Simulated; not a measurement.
# What CsIn (built on the sites of a database entry of NaB) distorts into

Aim: this structure of CsIn (built on the sites of a database entry of NaB) is to be tested for unstable modes, and one is followed downhill.

Program: an electronic-structure code. Level of theory: DFT PBEsol, scalar-relativistic, plane waves, PAW. Results are calculated unless marked as measured.

The structure was built from a prototype and need not be the compound's stable phase.

### Step 1. The structure

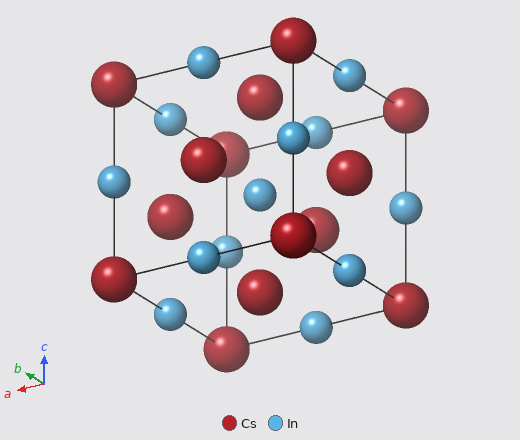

Start, viewed from a free direction; caesium red, indium blue. This picture shows the conventional cell, with its axes. Some periodic images of atoms are drawn too.

As a file:

```cif
data_structure
_symmetry_space_group_name_H-M 'P 1'
_symmetry_Int_Tables_number 1
_cell_length_a 5.4679
_cell_length_b 5.4679
_cell_length_c 5.4679
_cell_angle_alpha 60.000
_cell_angle_beta 60.000
_cell_angle_gamma 60.000
_cell_volume 115.59
loop_
_atom_site_label
_atom_site_type_symbol
_atom_site_fract_x
_atom_site_fract_y
_atom_site_fract_z
_atom_site_occupancy
Cs1 Cs 0.00000 0.00000 0.00000 1
In2 In 0.50000 0.50000 0.50000 1
```

### Step 2. The dispersion

The cell comes from relaxations at this level that are not shown. Stability and thermal properties need the whole zone. Linear response on a 2×2×2 q mesh gives force constants as far as a supercell of that size would.

Contents of input.yaml:

```yaml
crystal:
  lattice:
    - [0.0, 3.8663539638, 3.8663539638]
    - [3.8663539638, 0.0, 3.8663539638]
    - [3.8663539638, 3.8663539638, 0.0]
  atoms:
    - { symbol: Cs, position: [0.0, 0.0, 0.0] }
    - { symbol: In, position: [0.5, 0.5, 0.5] }
kpoints:
  mp_grid: { grid: [8, 8, 8] }
hamiltonian:
  xc: pbesol
scf:
  occupations: { method: methfessel_paxton, width: 0.15 }
output:
  eigenvalues: true
phonons:
  method: dfpt
  qmesh: [2, 2, 2]
  temperatures: { t_max: 1000, t_step: 50 }
  qpath:
    path:
      - [[0.0, 0.0, 0.0], [0.5, 0.0, 0.5], [0.625, 0.25, 0.625]]
      - [[0.375, 0.375, 0.75], [0.0, 0.0, 0.0], [0.5, 0.5, 0.5], [0.5, 0.25, 0.75], [0.5, 0.0, 0.5]]
    npoints: 10
```

Launch:

```sh
$ dft run input.yaml --threads 4 --pin off --max-ram 7168MiB --backend cpu --events-out ev --progress --plain --runs-dir out
```

Numbers of over 12 decimals in the logs are rounded to 6 here.

The log of the run:

```text
Engine: dft, aarch64-unknown-linux-gnu
Pseudopotentials: kind: paw
Pseudopotential: Cs, paw, valence charge 9, recommended cutoff 420 eV (normal), Cs.paw
Pseudopotential: In, paw, valence charge 13, recommended cutoff 420 eV (normal), In.paw
Functional definition: PBEsol
  exchange = pbesol_x
  correlation = pbesol_c
Crystal: 2 atoms, lattice volume = 115.594 Å³
Basis set: ecut = 420 eV, 2229 PW (Γ), exchange–correlation on 80×80×80 points (8 copies of the dense FFT grid, shifted against one another)
Bands: 15, of which v1, the nominal top of the filled ones, is band 11 counted from 1 (10 counted from 0)
Symmetry: 48 space group operations
k-points: 29 of 512
Non-local potential: Cs, projectors of the file, l = 0: 3, l = 1: 2, l = 2: 2, l = 3: 2
Non-local potential: In, projectors of the file, l = 0: 2, l = 1: 2, l = 2: 2, l = 3: 2
PAW form: soft (Blöchl's): semilocal exchange-correlation on the pseudo side does not see the compensation charge
PAW frozen core: Cs, regenerated for the run's functional, and the local potential with it (the file was generated under x = pbe(κ = 0.804, μ = 0.219515), c = pbe(β = 0.066725))
PAW frozen core: In, regenerated for the run's functional, and the local potential with it (the file was generated under x = pbe(κ = 0.804, μ = 0.219515), c = pbe(β = 0.066725))
PAW one-centre angular grid: Cs, 194 points (default); XC on 64 Gauss nodes
PAW one-centre angular grid: In, 590 points (default); XC on 64 Gauss nodes
Initial density: superposition of atomic densities (neutral atoms: chi_scale 0, normalization atom), corrected by the library's trained network
Initial wavefunctions: pseudopotential atomic-orbital guess
Functional: x = pbesol(κ = 0.804, μ = 0.123457), c = pbesol(β = 0.046)
SCF iter   1: F=—  HF=-11110.326556 eV  |F-HF|=—  |Δ(HF+E_count)|=         —  Δρ=2.58e-3  dr2=1.19e-2  ethr=1.77e-3  ⟨swp⟩=6.6  Hψ=2462  notcnv=0
preconditioner: auto → Kerker (q_TF=auto, 2.069 Å⁻¹)  [metal: Δε(μ)=0.044 eV  Ē_g=12.811 eV  σ=0.150 eV  W_gap=0.25  n_scr=14 (ndim 8)  ℏωp=15.4 eV  f_vac=0.000  D(μ)=2.13/eV (n_scr^D=14)]
SCF iter   2: F=—  HF=-11110.324352 eV  |F-HF|=—  |Δ(HF+E_count)|=   2.20e-3  S|Δr|=    0.00e0  Δρ=1.46e-3  dr2=6.14e-3  ethr=5.41e-5  ⟨swp⟩=2.0  Hψ=810  notcnv=0
SCF iter   3: F=—  HF=-11110.323316 eV  |F-HF|=—  |Δ(HF+E_count)|=   1.04e-3  S|Δr|=    0.00e0  Δρ=4.94e-4  dr2=5.89e-4  ethr=2.79e-5  ⟨swp⟩=2.1  Hψ=727  notcnv=0
SCF iter   4: F=—  HF=-11110.323316 eV  |F-HF|=—  |Δ(HF+E_count)|=   2.56e-8  S|Δr|=    0.00e0  Δρ=3.09e-4  dr2=1.44e-4  ethr=2.68e-6  ⟨swp⟩=2.0  Hψ=579  notcnv=0
SCF iter   5: F=—  HF=-11110.323274 eV  |F-HF|=—  |Δ(HF+E_count)|=   4.22e-5  S|Δr|=    0.00e0  Δρ=6.92e-5  dr2=6.44e-6  ethr=6.54e-7  ⟨swp⟩=2.0  Hψ=725  notcnv=0
SCF iter   6: F=—  HF=-11110.323277 eV  |F-HF|=—  |Δ(HF+E_count)|=   2.91e-6  S|Δr|=    0.00e0  Δρ=1.87e-5  dr2=7.20e-7  ethr=2.93e-8  ⟨swp⟩=2.0  Hψ=742  notcnv=0
SCF iter   7: F=—  HF=-11110.323278 eV  |F-HF|=—  |Δ(HF+E_count)|=   1.39e-6  S|Δr|=    0.00e0  Δρ=7.34e-6  dr2=9.60e-8  ethr=3.27e-9  ⟨swp⟩=2.8  Hψ=718  notcnv=0
SCF iter   8: F=—  HF=-11110.323278 eV  |F-HF|=—  |Δ(HF+E_count)|=   3.25e-8  S|Δr|=    0.00e0  Δρ=1.47e-6  dr2=4.01e-9  ethr=4.36e-10  ⟨swp⟩=2.0  Hψ=725  notcnv=0
SCF iter   9: F=—  HF=-11110.323278 eV  |F-HF|=—  |Δ(HF+E_count)|=  7.49e-10  S|Δr|=    0.00e0  Δρ=3.52e-7  dr2=1.93e-10  ethr=1.82e-11  ⟨swp⟩=2.0  Hψ=706  notcnv=0
SCF iter  10: F=-11110.323278 eV  HF=-11110.323278 eV  |F-HF|=7.28e-12  |Δ(HF+E_count)|=  9.09e-12  S|Δr|=    0.00e0  Δρ=4.53e-8  dr2=2.62e-12  ethr=1.00e-12  ⟨swp⟩=4.5  Hψ=2301  notcnv=0
SCF 1 converged in 10 iterations: F = -11110.323278 eV  dr2 = 2.62e-12
  greatest PAW one-centre occupation: 0.982 electrons in one spin orbital (limit 2), on the In atom at site 1 (counted from 0), in its partial waves of l = 2
Initial density: read from a saved state, or passed on in memory by an earlier SCF of this step, an earlier step, the calling program or the single point that the run made first
iter 1 solved again at ethr=9.61e-7 eV; its pass at ethr=3.10e-3 eV (dr2=2.12e-4 eV) is discarded
SCF iter   1: F=—  HF=-11110.323279 eV  |F-HF|=—  |Δ(HF+E_count)|=         —  Δρ=2.62e-6  dr2=3.92e-9  ethr=9.61e-7  ⟨swp⟩=3.2  Hψ=3738  notcnv=0
eigensolver tolerance schedule: the retry pair's looser diagonalisation over-reported the residual by 54008.43 of it (diagonalisation noise at an unbounded share of the residual, at the tolerance the schedule requests for it); recorded, not acted on — ethr = c·dr2/N_el stays at c = 1.0e-1
preconditioner: auto → Kerker (q_TF=auto, 2.069 Å⁻¹)  [metal: Δε(μ)=0.051 eV  Ē_g=12.912 eV  σ=0.150 eV  W_gap=0.28  n_scr=14 (ndim 8)  ℏωp=15.4 eV  f_vac=0.000  D(μ)=2.11/eV (n_scr^D=14)]
SCF iter   2: F=—  HF=-11110.323278 eV  |F-HF|=—  |Δ(HF+E_count)|=   1.03e-6  S|Δr|=    0.00e0  Δρ=1.84e-6  dr2=2.14e-9  ethr=1.78e-11  ⟨swp⟩=3.6  Hψ=1157  notcnv=0
SCF iter   3: F=—  HF=-11110.323278 eV  |F-HF|=—  |Δ(HF+E_count)|=  7.77e-10  S|Δr|=    0.00e0  Δρ=1.08e-6  dr2=7.09e-10  ethr=9.73e-12  ⟨swp⟩=2.1  Hψ=689  notcnv=0
SCF iter   4: F=—  HF=-11110.323278 eV  |F-HF|=—  |Δ(HF+E_count)|=  3.04e-10  S|Δr|=    0.00e0  Δρ=4.84e-7  dr2=1.32e-10  ethr=3.22e-12  ⟨swp⟩=2.0  Hψ=580  notcnv=0
SCF iter   5: F=—  HF=-11110.323278 eV  |F-HF|=—  |Δ(HF+E_count)|=  3.82e-11  S|Δr|=    0.00e0  Δρ=3.49e-7  dr2=6.90e-11  ethr=1.00e-12  ⟨swp⟩=1.0  Hψ=435  notcnv=0
SCF iter   6: F=-11110.323278 eV  HF=-11110.323278 eV  |F-HF|=7.28e-12  |Δ(HF+E_count)|=  3.46e-11  S|Δr|=    0.00e0  Δρ=1.24e-7  dr2=8.25e-12  ethr=1.00e-12  ⟨swp⟩=2.0  Hψ=1218  notcnv=0
SCF 2 converged in 6 iterations: F = -11110.323278 eV  dr2 = 8.25e-12
phonons: the bands overlap, so this run is a metal and interpolates without the dipole-dipole term. If the crystal is really an insulator or semiconductor, its LO-TO splitting is missing
NSCF: frozen V_eff on 29 k-points
NSCF: frozen V_eff on 59 k-points
DFPT response loops at q = (0, 0, 0) (fractional): preconditioner auto → Kerker (q_TF=auto, 2.069 Å⁻¹) (partly filled bands, converged f_vac=0.000); β = 1.00, the filter's whole step (`scf.mixing.beta` (0.50) is not read by the response loops under this deck's `scf.mixing.preconditioner`; to damp them name `kerker` or `kerker_dos`, under which they read `scf.mixing.beta`, and type it under 1.00, their step now; both keys bind the ground state too); Broyden in place of MSR1
NSCF: frozen V_eff on 300 k-points
DFPT response loops at q = (0, 0, -0.5) (fractional): mixed as the last ones told, above
NSCF: frozen V_eff on 190 k-points
DFPT response loops at q = (0, -0.5, -0.5) (fractional): mixed as the last ones told, above
SCF converged after 10 iterations
Stability not checked: this state was not tested for a lower state beside it, because cold or Methfessel-Paxton smearing, or corrected tetrahedra, fill the levels in a way that the test cannot read (fill_not_monotonic; see scf.lower_state_search)
Free energy (F): -11110.323278 eV
Harris-Foulkes:  -11110.323278 eV  (|F-HF|=7.28e-12)
Internal energy: -11110.324523 eV  (E = F + TS)
E sigma→0 (E₀):  -11110.323589 eV
Entropy (-TS):   0.001244 eV (0.622 meV/atom)
Fermi energy:    4.267379 eV
--- Per-component energies (eV) ---
  E_band       = -171.193236
  E_kinetic    = 381.573951
  E_local      = -1865.871787  (includes V_loc(G=0)·N_el)
  E_nonlocal   = 398.165028
  E_hartree    = 728.360478
  E_xc         = -385.065022
  E_vxc        = -224.160839  (∫ρ·V_xc dr)
  E_paw        = -9063.216233  (= ΣΔE_a)
  E_vpaw       = -317.620573  (= ΣTr[D̂ρ^β])
  E_aug_tail   = 0.000024  (compensation charges beyond the density's cutoff)
  E_ewald      = -1304.651024
  E_core_change = 0.380063  (= ΣΔE_core)
  E_smearing   = 0.001244  (= −TS)
  E_closure    = 0.000000  (closes the sum)
  Σ components = -11110.323278   (vs F -11110.323278, Δ=0.00e0)
--- Band table (eV; the first three rows and the last of 29) ---
  k-point 0: bands = [... 7 lower, -5.2278, -5.2278, -1.3894, 5.8248, 5.8248, 5.8248, 6.9877, 6.9877]
  k-point 1: bands = [... 7 lower, -5.2281, -5.2281, -1.2723, 5.0264, 5.5052, 5.5052, 6.9476, 7.1876]
  k-point 2: bands = [... 7 lower, -5.2288, -5.2288, -0.9753, 4.0043, 5.0158, 5.0158, 6.9627, 7.6503]
  k-point 28: bands = [... 7 lower, -5.3520, -5.3117, -0.7228, 4.2418, 4.2923, 4.2923, 7.6700, 7.6700]
--- Phonons (Γ-DFPT): 2 representative perturbations + reference (Σ response iterations 6) ---
  ASR residual: 1.115e-4 → 0.000e0 eV/Å²; symmetrization residual: 5.406e-5 eV/Å²
  ASR residual per site (eV/Å²): 4.09e-5 1.12e-4
  Γ frequencies (cm⁻¹): 0.00 0.00 0.00 62.11 62.11 62.11
--- Phonons (arbitrary-q DFPT): 3 irreducible q on the 2×2×2 mesh ---
  q = [0.0000, 0.0000, 0.0000] (star 1, of the zone-centre solve; hermiticity 1.24e-4, symmetrization 2.49e-11): 0.00 0.00 0.00 62.11 62.11 62.11
  q = [0.0000, 0.0000, -0.5000] (star 4, 2 solved perturbations on 150 of 512 k-point pairs; hermiticity 4.35e-13, symmetrization 7.33e-12): -15.64 40.56 40.56 42.44 42.44 47.10
  q = [0.0000, -0.5000, -0.5000] (star 3, 4 solved perturbations in 308 linear systems a pass and spin channel, the states on 95 of 512 k-point pairs; hermiticity 1.23e-4, symmetrization 9.46e-13): -51.21 -29.38 -29.38 65.28 65.28 65.89
  sum rule: each row above includes the acoustic sum rule's correction from the zone centre's row sums; it moved no ω² by more than (0.51 cm⁻¹)²
  mesh force constants: q→R imaginary residual 8.29e-17; ASR residual 1.115e-4 → 0.000e0 eV/Å²; symmetrization residual 9.992e-16 eV/Å²
  interpolated dispersion: 62 rows × 6 modes
  density of states and harmonic sums: on the 14×14×14 q-mesh, interpolated from the force constants of a 2×2×2 supercell (no non-analytic term)
  largest difference from the sums on the solved wave vectors: F 9.62e-2 eV, S 1.13e-4 and C_V 1.76e-5 eV/K
  zero-point energy: 0.012370 eV/cell   skipped modes (ω ≤ 0): 186, of them read as no rigid motion or as one in doubt: 183 (1.809e0 modes/cell left out, lowest -51.21 cm⁻¹)   left out of the sums: 3.02e-1 of the cell's modes: C_V's classical limit lies that fraction below 3 k_B per atom; for a crystal, a wire or a layer, F and S can be off by more, and a phonons.interpolated_qmesh denser along its periods is the remedy for the sampling
```

Run time: 32 s. Hardware: 4 threads of Arm Neoverse V2, shared host; peak memory 1.1 GiB; 2 min of CPU time.

Numbers from this step:

- volume per atom: 57.80 Å³
- gap on the k-mesh: 0 eV
- sum-rule residual before enforcement: 1.12e-4 eV/Å²
- lowest frequency on the path: -51.21 cm⁻¹
- point group: m-3m
- highest frequency on the path or at a solved wavevector: 65.9 cm⁻¹
- highest optical mode at the zone centre (no LO-TO term): 62.11 cm⁻¹
- lowest optical zone-centre mode: 62.11 cm⁻¹
- lowest mode on the q mesh (acoustic modes at Γ apart): -51.21 cm⁻¹

Frequencies (cm⁻¹) solved at each irreducible wavevector; negative means imaginary. Frequencies by wavevector, by row:

```
q in reciprocal lattice units  star  mode 1  mode 2  mode 3  mode 4  mode 5  mode 6
                        0 0 0     1       0       0       0    62.1    62.1    62.1
                     0 0 -0.5     4   -15.6    40.6    40.6    42.4    42.4    47.1
                  0 -0.5 -0.5     3   -51.2   -29.4   -29.4    65.3    65.3    65.9
```

Interpolated from a 2×2×2 q mesh. The phonon branches at the labelled points (cm⁻¹):

```
    point  branch 1  branch 2  branch 3  branch 4  branch 5  branch 6
        Γ         0         0         0        62        62        62
        X       -51       -29       -29        65        65        66
        U       -46       -23       -14        58        60        65
jump to K       -46       -23       -14        58        60        65
        Γ         0         0         0        62        62        62
        L       -16        41        41        42        42        47
        W       -41       -41        39        43        65        65
        X       -51       -29       -29        65        65        66
```

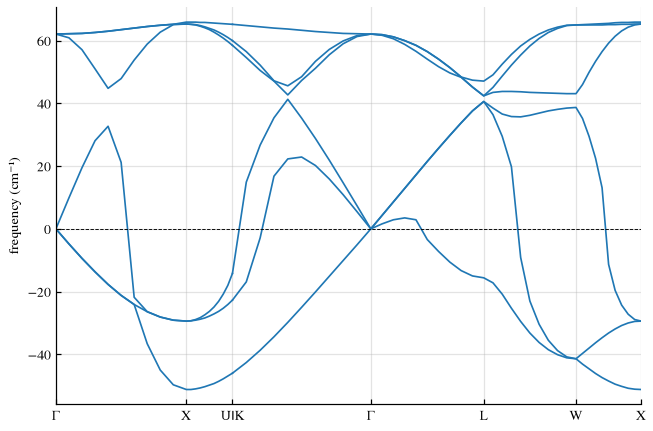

Phonon branches along the path.

Symmetry leaves 3 wavevectors to solve. The lowest mode among them, the acoustic zeros apart, lies at q = (0, -0.5, -0.5) and is imaginary, 51.2i cm⁻¹, so the energy falls along it.

### Step 3. The mode frozen in, largest atomic shift 0 Å

The mode followed lies at q = (0, -0.5, -0.5) with frequency 29.4i cm⁻¹ and is 2-fold degenerate, one of the unstable modes though not the softest. At small amplitude the distorted cell has space group no. 63 by a symmetry search on the positions. The undistorted cell that holds it gives the zero of energy on the same k mesh.

System of this step: CsIn (built on the sites of a database entry of NaB). The structure is cubic, space group Fm-3m (No. 225). Conventional cell: a = 7.733 Å, b = 7.733 Å, c = 7.733 Å, α = 90.00°, β = 90.00°, γ = 90.00°. Nearest to Cs lie 6 In at 3.87 Å. Nearest to In lie 6 Cs at 3.87 Å. Farther neighbours are not listed.

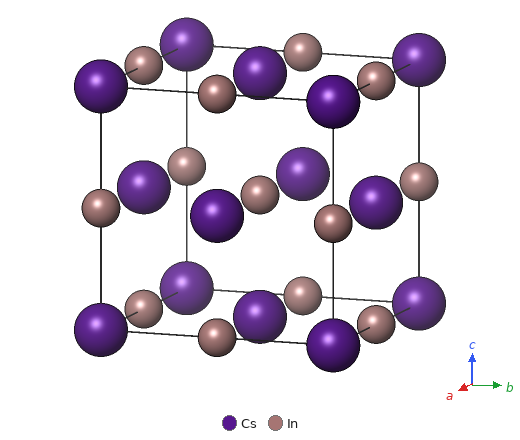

The cell of this step (caesium purple, indium brown). Some periodic images of atoms are drawn too.

Contents of input.yaml:

```yaml
crystal:
  lattice:
    - [0.0, -3.8663539638, -3.8663539638]
    - [0.0, 3.8663539638, -3.8663539638]
    - [7.7327079276, 0.0, 0.0]
  atoms:
    - { symbol: Cs, position: [0.5, 0.5, 0.5] }
    - { symbol: Cs, position: [0.0, 1.0, 0.0] }
    - { symbol: In, position: [0.5, 0.5, 0.0] }
    - { symbol: In, position: [0.0, 0.0, 0.5] }
kpoints:
  mp_grid: { grid: [8, 8, 6] }
hamiltonian:
  xc: pbesol
scf:
  occupations: { method: methfessel_paxton, width: 0.15 }
output:
  forces: true
  stress: true
  eigenvalues: true
```

The log of the run:

```text
[...]
Crystal: 4 atoms, lattice volume = 231.188 Å³
Basis set: ecut = 420 eV, 4501 PW (Γ), exchange–correlation on 80×80×108 points (8 copies of the dense FFT grid, shifted against one another)
Bands: 27, of which v1, the nominal top of the filled ones, is band 22 counted from 1 (21 counted from 0)
Symmetry: 32 space group operations
[...]
k-points: 60 of 384
[...]
k-point 0: bands = [... 18 lower, -1.3896, -0.9034, 4.0743, 5.2081, 5.2081, 5.5612, 5.8237, 5.8252, ... 1 higher]
  k-point 1: bands = [... 18 lower, -1.3206, -0.8917, 3.9645, 5.2087, 5.2087, 5.2119, 5.6198, 5.6799, ... 1 higher]
  k-point 2: bands = [... 18 lower, -1.1521, -0.8944, 3.8202, 4.4208, 5.2271, 5.2271, 5.4545, 5.4545, ... 1 higher]
  k-point 59: bands = [... 18 lower, -0.7229, -0.7229, 4.2408, 4.2408, 4.2925, 4.2925, 4.2925, 4.2925, ... 1 higher]
[key lines of the parts left out:]
SCF converged after 8 iterations
Free energy (F): -22220.645129 eV
Fermi energy:    4.265654 eV
P = ⅓ Tr σ = 0.0092 GPa (0.092 kbar)
```

It took 4.5 s on 4 threads; peak memory 0.7 GiB; 17 s of CPU time.

This step gave:

| Quantity | Value |
| --- | --- |
| pressure | 0.009220 GPa |
| energy from the undistorted cell | 0 meV/atom |

The run ends at a pressure of 0.01 GPa.

### Step 4. The mode frozen in, largest atomic shift 0.6 Å

The atoms are moved along the unstable eigenvector, the largest shift by 0.6 Å, with the cell fixed.

input.yaml, the sections that differ from step 3:

```yaml
crystal:
  lattice:
    - [0.0, -3.8663539638, -3.8663539638]
    - [0.0, 3.8663539638, -3.8663539638]
    - [7.7327079276, 0.0, 0.0]
  atoms:
    - { symbol: Cs, position: [0.5675036591, 0.5675036591, 0.5] }
    - { symbol: Cs, position: [-0.0675036591, 0.9324963409, 0.0] }
    - { symbol: In, position: [0.4224075181, 0.4224075181, 0.0] }
    - { symbol: In, position: [0.0775924819, 0.0775924819, 0.5] }
# kpoints, hamiltonian, scf, output: as in step 3
```

The log of the run:

```text
[...]
Crystal: 4 atoms, lattice volume = 231.188 Å³
Basis set: ecut = 420 eV, 4501 PW (Γ), exchange–correlation on 80×80×108 points (8 copies of the dense FFT grid, shifted against one another)
Bands: 27, of which v1, the nominal top of the filled ones, is band 22 counted from 1 (21 counted from 0)
Symmetry: 8 space group operations
[...]
k-points: 84 of 384
[...]
k-point 0: bands = [... 18 lower, -1.3477, -0.7056, 3.8567, 5.1093, 5.2466, 5.3384, 5.8108, 6.0135, ... 1 higher]
  k-point 1: bands = [... 18 lower, -1.2872, -0.7271, 3.8493, 5.1532, 5.2939, 5.3458, 5.4437, 5.8402, ... 1 higher]
  k-point 2: bands = [... 18 lower, -1.1323, -0.8040, 3.9104, 4.6925, 5.3201, 5.3773, 5.4058, 5.7636, ... 1 higher]
  k-point 83: bands = [... 18 lower, -0.6875, -0.6875, 4.1412, 4.1412, 4.3361, 4.3361, 4.9280, 4.9280, ... 1 higher]
[key lines of the parts left out:]
SCF converged after 8 iterations
Free energy (F): -22220.866581 eV
Fermi energy:    4.144726 eV
P = ⅓ Tr σ = -0.5922 GPa (-5.922 kbar)
```

Run time: 6.4 s. Hardware: 4 threads; peak memory 0.78 GiB; 25 s of CPU time.

This step gave:

```yaml
pressure: -0.5922 GPa
energy_from_the_undistorted_cell: -55.23 meV/atom
```

The energy, extrapolated to zero smearing, is -55.23 meV/atom against the undistorted cell.

The run ends at a pressure of -0.59 GPa, with forces up to 0.18 eV/Å.

### Step 5. Energy along the mode, all amplitudes (two of the runs are shown above)

An imaginary frequency means negative curvature, so the energy should fall and then rise again as anharmonic terms take over.

This step gave:

- depth at the lowest point sampled: 55.23 meV/atom
- largest atomic shift at that point: 0.6 Å

Energy from the parent against largest atomic shift:

```
largest atomic shift (Å)  energy from the parent (meV/atom)
                   0.000                                  0
                   0.040                             -0.264
                   0.080                              -1.06
                   0.140                              -3.28
                   0.220                              -8.30
                   0.320                              -17.9
                   0.450                              -34.5
                   0.600                              -55.2
```

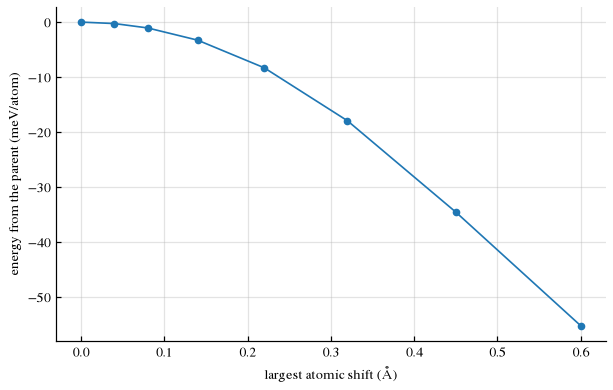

Energy from the parent against largest atomic shift.

Displacement at unit largest shift by atom:

```
atom  x (Å)  y (Å)  z (Å)  size
 Cs1   0.00   0.00  -0.87  0.87
 Cs2   0.00   0.00   0.87  0.87
 In3   0.00   0.00   1.00  1.00
 In4   0.00   0.00  -1.00  1.00
```

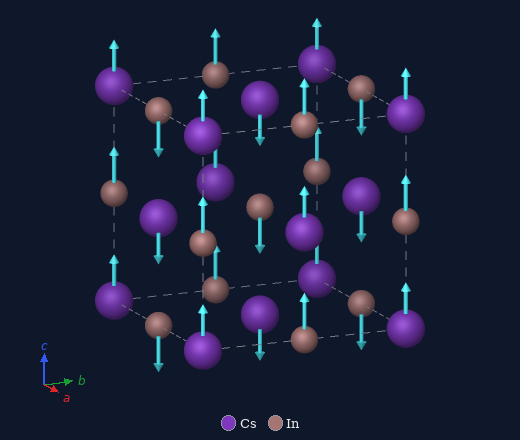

Displacement at unit largest shift as arrows, the longest 1 Å. Some periodic images of atoms are drawn too.

The lowest of the steps tried is the last one, at 0.6 Å, 55.2 meV/atom below the parent; the bottom of the well need not coincide with a step.

(Continued in part 2 of 3.)

[Logs are printed without paths, hosts, clocks, repeated set-up lines and the standing remarks that a program may print on its own settings, such as how far it seeks lower states.]

[Hosts, paths, dates, database ids (printed as entryN), source tags and the programs' standing remarks are cut or masked in the printed files.]
